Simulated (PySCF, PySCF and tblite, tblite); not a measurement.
**C₇H₁₃FO: a path driven as ring inversion, and NMR exchange**

Aim: the barrier and rate of ring inversion in C₇H₁₃FO (`CO[C@@H]1CCC[C@H](F)C1`), and what it does to NMR lines.

Programs: PySCF 2.14.0 with density-fitted response routines of our own, and tblite 0.8.0. All values are computed, except where a source is named. Atoms count from 0 throughout.

### Step 1. The starting structure

22 atoms, charge 0, multiplicity 1; geometry from: force field or distance geometry start.

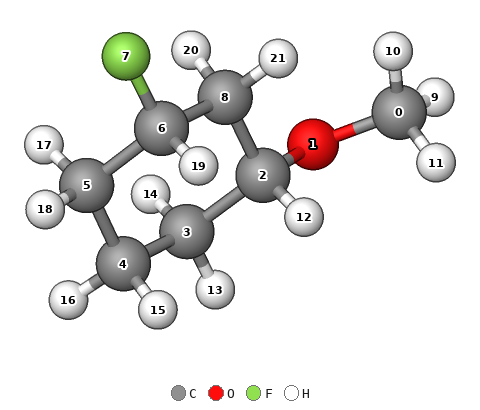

The starting geometry (carbon grey, oxygen red, fluorine green, hydrogen white), atoms numbered.

### Step 2. GFN2-xTB relaxation, start minimum

Job settings and geometry (Å):

```
{"job": {"xc": "GFN2-xTB", "basis": "xTB", "kind": "relax"}, "charge": 0, "multiplicity": 1}
C      3.027200     0.515900     0.107700
O      2.033500    -0.253300    -0.576100
C      0.758600    -0.227400     0.055800
C     -0.052200    -1.392600    -0.527800
C     -1.490800    -1.421300    -0.004600
C     -2.194500    -0.093300    -0.282300
C     -1.396400     1.079000     0.284900
F     -2.003800     2.239600    -0.070900
C      0.038900     1.096200    -0.224600
H      3.977500     0.350800    -0.377300
H      2.782200     1.582900     0.044400
H      3.101100     0.206500     1.156300
H      0.855800    -0.370600     1.144700
H      0.451400    -2.344000    -0.266600
H     -0.049100    -1.342500    -1.614300
H     -1.496600    -1.624100     1.077600
H     -2.040600    -2.230000    -0.492300
H     -2.327100     0.043400    -1.359000
H     -3.196500    -0.098200     0.160000
H     -1.396800     1.037500     1.389900
H      0.041800     1.324700    -1.297100
H      0.566000     1.940200     0.238400
```

On the command line:

```bash
$ OMP_NUM_THREADS=1 python ens_run.py task.json out
```

One launch serves the whole session.

Output:

```text
step      E/eV     max force
  0    -828.10918    0.958
  1    -828.14828    0.282
  2    -828.15562    0.225
  3    -828.16390    0.194
  4    -828.16843    0.151
  5    -828.17120    0.121
  6    -828.17277    0.110
  7    -828.17423    0.114
  8    -828.17562    0.112
  9    -828.17690    0.090
 10    -828.17805    0.087
 11    -828.17918    0.098
 12    -828.18029    0.106
 13    -828.18123    0.085
 14    -828.18189    0.053
 15    -828.18235    0.041
 16    -828.18271    0.039
 17    -828.18304    0.035
 18    -828.18335    0.043
 19    -828.18365    0.042
 20    -828.18390    0.030
 21    -828.18408    0.029
 22    -828.18421    0.029
 23    -828.18435    0.028
 24    -828.18450    0.027
 25    -828.18460    0.028
 26    -828.18466    0.028
 27    -828.18470    0.025
 28    -828.18476    0.022
 29    -828.18484    0.022
 30    -828.18491    0.018
 31    -828.18496    0.018
 32    -828.18500    0.014
 33    -828.18505    0.015
 34    -828.18510    0.014
 35    -828.18514    0.015
 36    -828.18517    0.013
 37    -828.18520    0.011
 38    -828.18523    0.011
 39    -828.18526    0.010
 40    -828.18528    0.012
 41    -828.18531    0.011
 42    -828.18533    0.011
 43    -828.18535    0.008
 44    -828.18536    0.006
 45    -828.18536    0.007
 46    -828.18537    0.007
 47    -828.18538    0.008
 48    -828.18540    0.007
 49    -828.18541    0.009
 50    -828.18542    0.009
 51    -828.18543    0.008
 52    -828.18544    0.007
 53    -828.18545    0.008
 54    -828.18546    0.009
 55    -828.18548    0.008
 56    -828.18549    0.008
 57    -828.18550    0.007
 58    -828.18551    0.007
 59    -828.18552    0.009
 60    -828.18553    0.007
 61    -828.18554    0.006
 62    -828.18555    0.005
 63    -828.18556    0.007
 64    -828.18556    0.006
 65    -828.18557    0.006
 66    -828.18558    0.005
 67    -828.18558    0.004
 68    -828.18559    0.005
 69    -828.18559    0.004
 70    -828.18559    0.003
 71    -828.18559    0.004
 72    -828.18560    0.004
 73    -828.18560    0.005
 74    -828.18560    0.005
 75    -828.18561    0.005
 76    -828.18561    0.004
 77    -828.18561    0.004
 78    -828.18562    0.005
 79    -828.18562    0.005
 80    -828.18563    0.004
 81    -828.18563    0.003
 82    -828.18563    0.003
 83    -828.18563    0.003
 84    -828.18563    0.002
```

Wall time 0.47 s (1 thread of Arm Neoverse V2, shared host).

Gain 0.076 eV; displacement 0.06 Å root mean square.

### Step 3. Relaxed scan, ring torsion 3 driven

Job settings and geometry (Å):

```
{"job": {"xc": "GFN2-xTB", "basis": "xTB", "coordinate": [["t", [4, 5, 6, 8], 1.0]], "kind": "drive"}, "charge": 0, "multiplicity": 1}
C      3.012164     0.503234     0.120652
O      2.036579    -0.267828    -0.532201
C      0.745643    -0.218302     0.041463
C     -0.049604    -1.385446    -0.545945
C     -1.472387    -1.412487     0.002117
C     -2.188316    -0.097905    -0.291271
C     -1.395709     1.057744     0.304045
F     -2.033464     2.252997     0.013271
C      0.021969     1.103901    -0.249636
H      3.961563     0.250098    -0.347484
H      2.834421     1.578257     0.008099
H      3.058707     0.262069     1.190113
H      0.828054    -0.344827     1.135970
H      0.467981    -2.316533    -0.313402
H     -0.063682    -1.274746    -1.630950
H     -1.443929    -1.576934     1.081939
H     -2.023623    -2.239044    -0.447921
H     -2.270649     0.053001    -1.369284
H     -3.195719    -0.104075     0.128324
H     -1.380494     0.992642     1.400869
H     -0.015458     1.259092    -1.329761
H      0.555540     1.944476     0.197668
```

Output:

```text
point  coordinate     E/eV
  0     44.500     -828.13246
  1     30.200     -828.01986
  2     15.500     -827.89886
  3      0.500     -827.81847
  4    -14.700     -827.80607
  5    -29.600     -827.85234
  6    -44.100     -827.91638
  7    -58.300     -827.96109
```

Run time: 1.6 s. Hardware: 1 thread of Arm Neoverse V2, shared host.

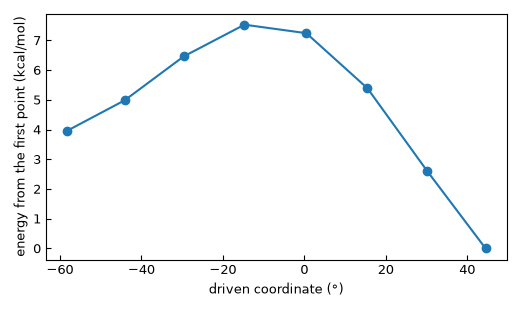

Energy along the scan.

### Step 4. Relaxed scan, ring torsion 0 driven

Job settings and geometry (Å):

```
{"job": {"xc": "GFN2-xTB", "basis": "xTB", "coordinate": [["t", [8, 2, 3, 4], 1.0]], "kind": "drive"}, "charge": 0, "multiplicity": 1}
C      2.966868     0.437670     0.334625
O      2.041181    -0.246575    -0.468680
C      0.711234    -0.221676     0.009056
C     -0.093260    -1.231649    -0.804758
C     -1.484307    -1.432409    -0.197881
C     -2.025906    -0.139776     0.429593
C     -1.457461     1.093127    -0.262448
F     -1.816629     1.068240    -1.600182
C      0.066045     1.170019    -0.137307
H      3.948924     0.228838    -0.085717
H      2.797380     1.520276     0.329375
H      2.932489     0.080015     1.371891
H      0.708525    -0.520868     1.072100
H      0.449751    -2.175586    -0.841936
H     -0.172438    -0.853453    -1.823969
H     -1.450352    -2.208526     0.568432
H     -2.161750    -1.770106    -0.982226
H     -3.114717    -0.122130     0.367030
H     -1.747827    -0.076073     1.482541
H     -1.919339     2.007763     0.133249
H      0.461273     1.634256    -1.043423
H      0.322623     1.802006     0.714128
```

Output:

```text
point  coordinate     E/eV
  0    -54.300     -827.92403
  1    -40.000     -827.89010
  2    -25.900     -827.99444
  3    -12.300     -827.98079
  4      1.700     -827.97287
  5     15.800     -827.99079
  6     29.300     -828.00876
  7     42.700     -827.99225
  8     56.500     -827.93989
```

Wall time 3.2 s (1 thread of Arm Neoverse V2, shared host).

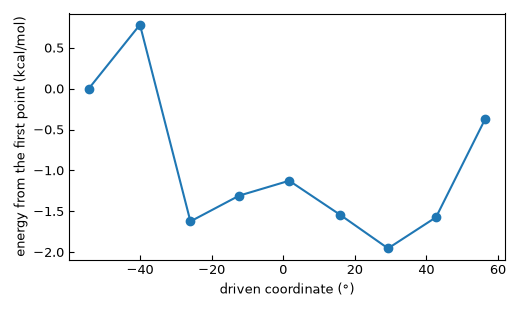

Energy along the scan.

### Step 5. Relaxed scan, ring torsion 4 driven

Job settings and geometry (Å):

```
{"job": {"xc": "GFN2-xTB", "basis": "xTB", "coordinate": [["t", [5, 6, 8, 2], 1.0]], "kind": "drive"}, "charge": 0, "multiplicity": 1}
C      2.889243     0.575726    -0.441912
O      1.858415    -0.373855    -0.526804
C      0.786097    -0.165520     0.372686
C     -0.086739    -1.428531     0.327274
C     -1.195776    -1.286709    -0.708984
C     -2.187773    -0.198855    -0.284734
C     -1.475184     0.927389     0.467075
F     -2.151168     2.118369     0.252835
C     -0.034318     1.085113     0.003376
H      3.685035     0.221427    -1.094392
H      2.565356     1.567334    -0.776088
H      3.269470     0.655277     0.584397
H      1.197702    -0.042264     1.389675
H     -0.521644    -1.614604     1.310104
H      0.562294    -2.266504     0.073276
H     -1.721218    -2.234670    -0.827471
H     -0.741738    -1.037648    -1.668106
H     -2.672055     0.231824    -1.162685
H     -2.968018    -0.621417     0.350060
H     -1.506829     0.772406     1.553403
H     -0.022805     1.212579    -1.080825
H      0.393145     1.980780     0.457059
```

Output:

```text
point  coordinate     E/eV
  0    -52.500     -827.97652
  1    -38.800     -827.91227
  2    -24.800     -827.86455
  3    -10.800     -827.82955
  4      3.200     -827.81856
  5     17.800     -827.91318
  6     31.400     -827.99952
  7     44.800     -828.06345
  8     57.700     -828.05753
```

It took 2.5 s on 1 thread of Arm Neoverse V2, shared host.

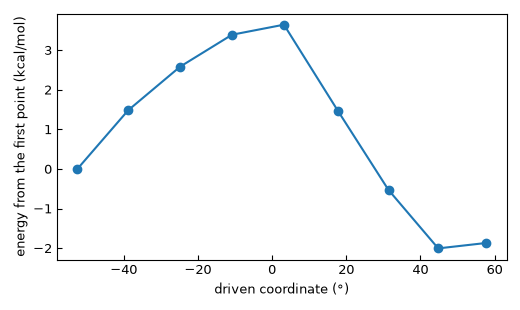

Energy along the scan.

### Step 6. Nudged elastic band, leg 1

Job settings and geometry (Å):

```
{"job": {"xc": "GFN2-xTB", "basis": "xTB", "kind": "neb"}, "charge": 0, "multiplicity": 1}
C      3.012164     0.503234     0.120652
O      2.036579    -0.267828    -0.532201
C      0.745643    -0.218302     0.041463
C     -0.049604    -1.385446    -0.545945
C     -1.472387    -1.412487     0.002117
C     -2.188316    -0.097905    -0.291271
C     -1.395709     1.057744     0.304045
F     -2.033464     2.252997     0.013271
C      0.021969     1.103901    -0.249636
H      3.961563     0.250098    -0.347484
H      2.834421     1.578257     0.008099
H      3.058707     0.262069     1.190113
H      0.828054    -0.344827     1.135970
H      0.467981    -2.316533    -0.313402
H     -0.063682    -1.274746    -1.630950
H     -1.443929    -1.576934     1.081939
H     -2.023623    -2.239044    -0.447921
H     -2.270649     0.053001    -1.369284
H     -3.195719    -0.104075     0.128324
H     -1.380494     0.992642     1.400869
H     -0.015458     1.259092    -1.329761
H      0.555540     1.944476     0.197668
```

Output:

```text
image   E - E0 / eV
  0       0.0000
  1       0.0968
  2       0.2624
  3       0.3719
  4       0.3448
  5       0.2462
  6       0.2201
```

Run time: 1.3 s. Hardware: 1 thread of Arm Neoverse V2, shared host; peak memory 0.2 GiB.

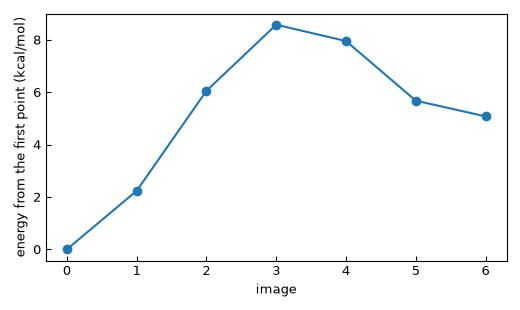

Energy along the band.

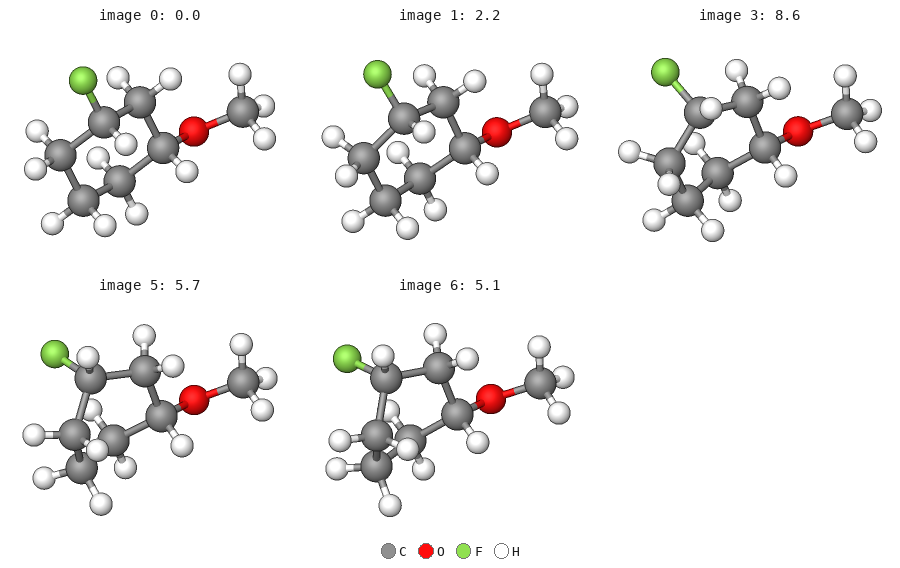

Images along the band, with energies in kcal/mol.

### Step 7. Saddle search, leg 1

Job settings and geometry (Å):

```
{"job": {"xc": "GFN2-xTB", "basis": "xTB", "kind": "saddle"}, "charge": 0, "multiplicity": 1}
C      3.006379     0.454230     0.300665
O      2.066406    -0.287184    -0.433876
C      0.748924    -0.259596     0.078200
C     -0.078383    -1.279782    -0.692793
C     -1.397884    -1.476747     0.034861
C     -2.204508    -0.176435     0.143843
C     -1.426508     1.152207     0.076888
F     -1.923384     1.859560    -1.015560
C      0.102568     1.120348    -0.075645
H      3.984740     0.176557    -0.087758
H      2.867014     1.533834     0.177114
H      2.957867     0.209627     1.369203
H      0.772678    -0.540906     1.146754
H      0.471149    -2.218662    -0.752058
H     -0.243913    -0.914026    -1.706533
H     -1.187307    -1.864879     1.033966
H     -1.998680    -2.222514    -0.486823
H     -2.927939    -0.136624    -0.671981
H     -2.773780    -0.196838     1.074297
H     -1.698148     1.775723     0.937492
H      0.336118     1.471605    -1.083815
H      0.546590     1.820500     0.633558
```

Output:

```text
step      E/eV     max force
  0    -827.81378   0.0385
  1    -827.81020   0.0842
  2    -827.81248   0.0310
  3    -827.81090   0.0376
  4    -827.80996   0.0770
  5    -827.81062   0.0198
  6    -827.81043   0.0149
  7    -827.81070   0.0323
  8    -827.81204   0.0316
  9    -827.81399   0.0258
 10    -827.81620   0.0684
 11    -827.81506   0.0090
 12    -827.81633   0.0180
 13    -827.81747   0.0197
 14    -827.81849   0.0210
 15    -827.81935   0.0206
 16    -827.82032   0.0194
 17    -827.82087   0.0662
 18    -827.82076   0.0067
 19    -827.82113   0.0206
 20    -827.82133   0.0251
 21    -827.82140   0.0022
lowest wavenumbers (cm-1): -108.3 43.7 97.0 193.5 213.6 285.3
```

It took 6.6 s on 1 thread of Arm Neoverse V2, shared host; peak memory 0.2 GiB.

Point group C1; 1 imaginary mode, 108i cm⁻¹, carried by F7, C8, C5. It was not shown to link both ends.

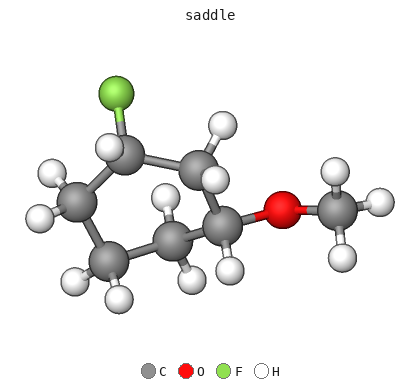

The saddle point.

### Step 8. Saddle search, leg 1

Job settings and geometry (Å):

```
{"job": {"xc": "GFN2-xTB", "basis": "xTB", "kind": "saddle"}, "charge": 0, "multiplicity": 1}
C      3.004411     0.452515     0.299964
O      2.062114    -0.291270    -0.428594
C      0.745488    -0.263008     0.086574
C     -0.085665    -1.264430    -0.705156
C     -1.412232    -1.477835     0.007455
C     -2.193350    -0.169676     0.212628
C     -1.428681     1.150223     0.012957
F     -1.863840     1.698510    -1.192340
C      0.106862     1.125447    -0.037191
H      3.980119     0.174941    -0.093739
H      2.863630     1.531952     0.176552
H      2.965767     0.208919     1.368856
H      0.768823    -0.565064     1.149415
H      0.461286    -2.203937    -0.779396
H     -0.238782    -0.881981    -1.714193
H     -1.211511    -1.934868     0.978747
H     -2.022468    -2.179587    -0.563101
H     -3.030789    -0.129383    -0.485588
H     -2.614812    -0.169831     1.218712
H     -1.764019     1.874395     0.766785
H      0.400605     1.525694    -1.010588
H      0.507046     1.788276     0.731240
```

Output:

```text
step      E/eV     max force
  0    -827.80607   0.1111
  1    -827.80697   0.0886
  2    -827.80933   0.1772
  3    -827.80821   0.0449
  4    -827.81044   0.0357
  5    -827.81303   0.0456
  6    -827.81544   0.0243
  7    -827.81748   0.0721
  8    -827.81653   0.0091
  9    -827.81780   0.0224
 10    -827.81890   0.0269
 11    -827.81985   0.0148
 12    -827.82064   0.0453
 13    -827.82028   0.0051
 14    -827.82075   0.0144
 15    -827.82109   0.0166
 16    -827.82132   0.0086
 17    -827.82139   0.0127
 18    -827.82140   0.0014
lowest wavenumbers (cm-1): -108.4 43.3 96.7 192.9 213.6 285.3
```

Run time: 7.4 s. Hardware: 1 thread of Arm Neoverse V2, shared host; peak memory 0.2 GiB.

Point group C1; 1 imaginary mode, 108i cm⁻¹, carried by F7, C8, C5. It was not shown to link both ends.

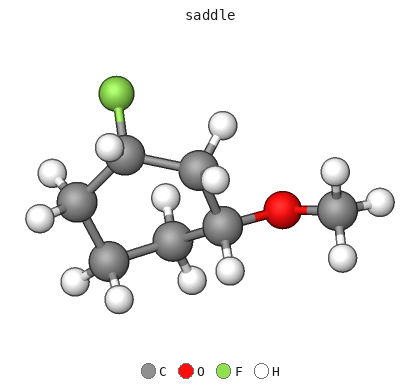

The saddle point.

### Step 9. Nudged elastic band, leg 2

Job settings and geometry (Å):

```
{"job": {"xc": "GFN2-xTB", "basis": "xTB", "kind": "neb"}, "charge": 0, "multiplicity": 1}
C      2.966868     0.437670     0.334625
O      2.041181    -0.246575    -0.468680
C      0.711234    -0.221676     0.009056
C     -0.093260    -1.231649    -0.804758
C     -1.484307    -1.432409    -0.197881
C     -2.025906    -0.139776     0.429593
C     -1.457461     1.093127    -0.262448
F     -1.816629     1.068240    -1.600182
C      0.066045     1.170019    -0.137307
H      3.948924     0.228838    -0.085717
H      2.797380     1.520276     0.329375
H      2.932489     0.080015     1.371891
H      0.708525    -0.520868     1.072100
H      0.449751    -2.175586    -0.841936
H     -0.172438    -0.853453    -1.823969
H     -1.450352    -2.208526     0.568432
H     -2.161750    -1.770106    -0.982226
H     -3.114717    -0.122130     0.367030
H     -1.747827    -0.076073     1.482541
H     -1.919339     2.007763     0.133249
H      0.461273     1.634256    -1.043423
H      0.322623     1.802006     0.714128
```

Output:

```text
image   E - E0 / eV
  0       0.0000
  1       0.0298
  2       0.0769
  3       0.0729
  4       0.0395
  5      -0.0013
  6      -0.0296
```

Wall time 1.5 s (1 thread of Arm Neoverse V2, shared host); peak memory 0.2 GiB.

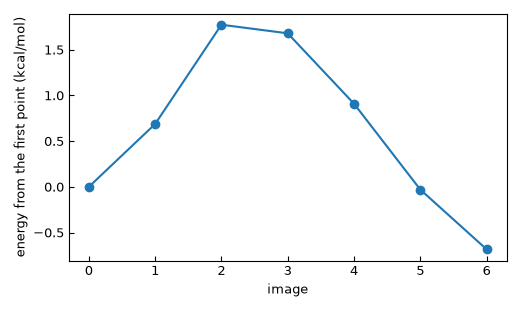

Energy along the band.

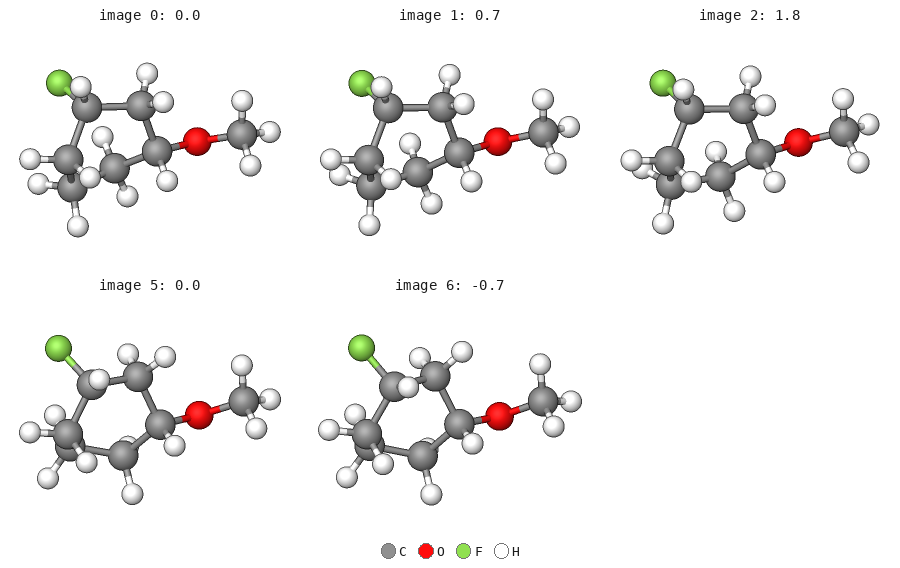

Images along the band, with energies in kcal/mol.

### Step 10. Saddle search, leg 2

Job settings and geometry (Å):

```
{"job": {"xc": "GFN2-xTB", "basis": "xTB", "kind": "saddle"}, "charge": 0, "multiplicity": 1}
C      2.996044     0.487302     0.266781
O      2.004309    -0.240912    -0.406679
C      0.712262    -0.220131     0.175421
C     -0.042524    -1.343851    -0.542060
C     -1.555400    -1.387140    -0.276878
C     -2.058274    -0.157338     0.477573
C     -1.476942     1.101484    -0.148838
F     -1.810004     1.127356    -1.493589
C      0.043005     1.160932     0.004986
H      3.911662     0.335742    -0.302768
H      2.771659     1.558899     0.305623
H      3.139316     0.115591     1.289111
H      0.797203    -0.448212     1.251956
H      0.423181    -2.286113    -0.251130
H      0.154325    -1.208003    -1.605597
H     -1.824110    -2.282309     0.285212
H     -2.076296    -1.433067    -1.233850
H     -3.148191    -0.122652     0.433869
H     -1.755823    -0.187546     1.524884
H     -1.939619     2.005487     0.269841
H      0.454154     1.634206    -0.888834
H      0.280063     1.790274     0.864964
```

Output:

```text
step      E/eV     max force
  0    -827.88859   0.0660
  1    -827.89688   0.0793
  2    -827.90375   0.1638
  3    -827.90061   0.0498
  4    -827.90422   0.0507
  5    -827.90892   0.0675
  6    -827.91186   0.0498
  7    -827.91539   0.0831
  8    -827.91845   0.1000
  9    -827.92129   0.1043
 10    -827.92408   0.1065
 11    -827.92636   0.0608
 12    -827.92665   0.0164
 13    -827.92671   0.0092
 14    -827.92668   0.0468
 15    -827.92676   0.0054
 16    -827.92679   0.0041
 17    -827.92679   0.0000
lowest wavenumbers (cm-1): -80.8 69.8 113.7 162.7 197.3 246.5
```

Wall time 5.4 s (1 thread of Arm Neoverse V2, shared host); peak memory 0.2 GiB.

Point group C1; 1 imaginary mode, 81i cm⁻¹, carried by F7, C3, C8, H14. Steps downhill from it reached both ends.

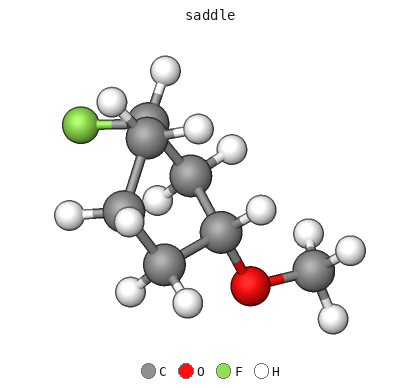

The saddle point.

### Step 11. Nudged elastic band, leg 4

Job settings and geometry (Å):

```
{"job": {"xc": "GFN2-xTB", "basis": "xTB", "kind": "neb"}, "charge": 0, "multiplicity": 1}
C      2.892541     0.578269    -0.431083
O      1.862191    -0.370909    -0.526673
C      0.786041    -0.169589     0.369930
C     -0.087000    -1.432017     0.309387
C     -1.197570    -1.278314    -0.723531
C     -2.188321    -0.194559    -0.286289
C     -1.473418     0.926175     0.471773
F     -2.148100     2.119304     0.265286
C     -0.032382     1.084719     0.008429
H      3.690580     0.228897    -1.083642
H      2.569416     1.572290    -0.758969
H      3.269212     0.650527     0.597196
H      1.193093    -0.055266     1.389853
H     -0.520584    -1.630734     1.290298
H      0.561768    -2.266602     0.043662
H     -1.723694    -2.224795    -0.850892
H     -0.745024    -1.019541    -1.680804
H     -2.676448     0.242928    -1.158735
H     -2.965798    -0.622872     0.348079
H     -1.504046     0.765001     1.557254
H     -0.020345     1.218632    -1.074955
H      0.396605     1.977171     0.467276
```

Output:

```text
image   E - E0 / eV
  0       0.0000
  1       0.0466
  2       0.0014
  3       0.1325
  4       0.1867
  5       0.0241
  6      -0.0711
```

It took 1.4 s on 1 thread of Arm Neoverse V2, shared host; peak memory 0.2 GiB.

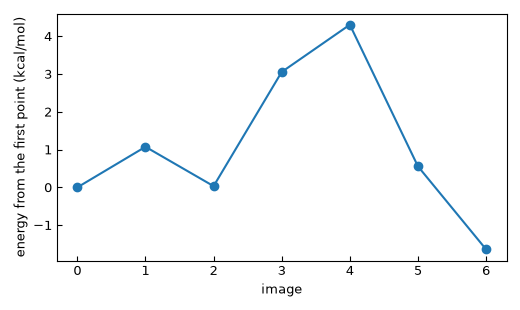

Energy along the band.

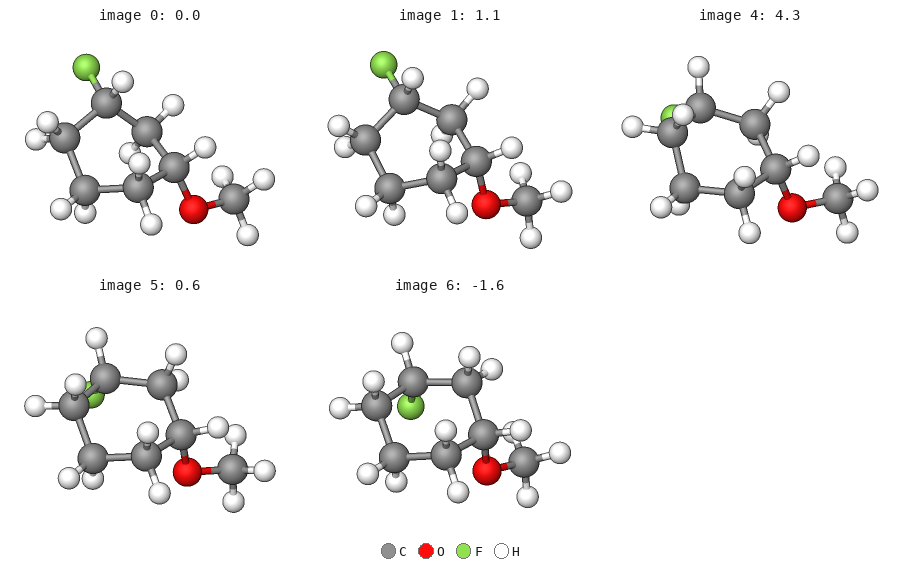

Images along the band, with energies in kcal/mol.

[end of part 1 of 3]
